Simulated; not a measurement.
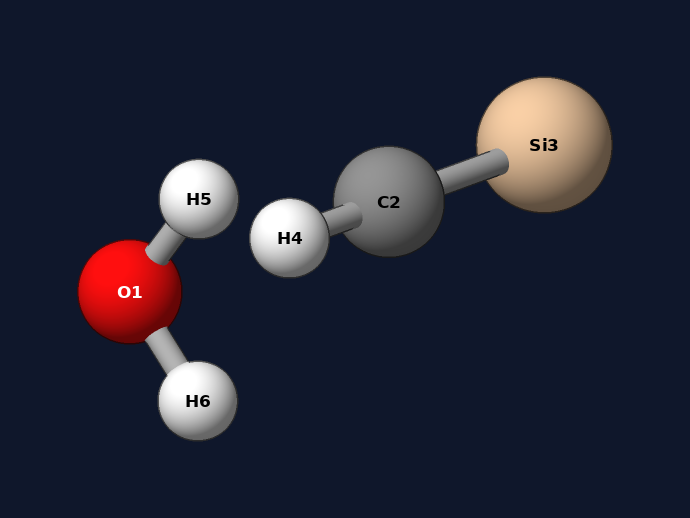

The questions are on Mulliken charges. State: neutral, doublet. The computed structure is the end point of a PBE-D4/def2-SVP optimisation. No frequency run is at hand to confirm it as a minimum. Level of theory: UKS PBE-D4/def2-SVP.

List the Mulliken charges.

```json
{"atom": "O1", "value (e)": "−0.22"}
{"atom": "C2", "value (e)": "−0.22"}
{"atom": "Si3", "value (e)": "0.11"}
{"atom": "H4", "value (e)": "0.01"}
{"atom": "H5", "value (e)": "0.16"}
{"atom": "H6", "value (e)": "0.16"}
```

Mulliken values depend strongly on the basis set and can even reverse the polarity of a bond.

Run time: the run behind this (6 atoms in its input) took 39 s on 2 threads of Intel Xeon 6975P-C. The host was shared, so the time is rough. The program was a development build.
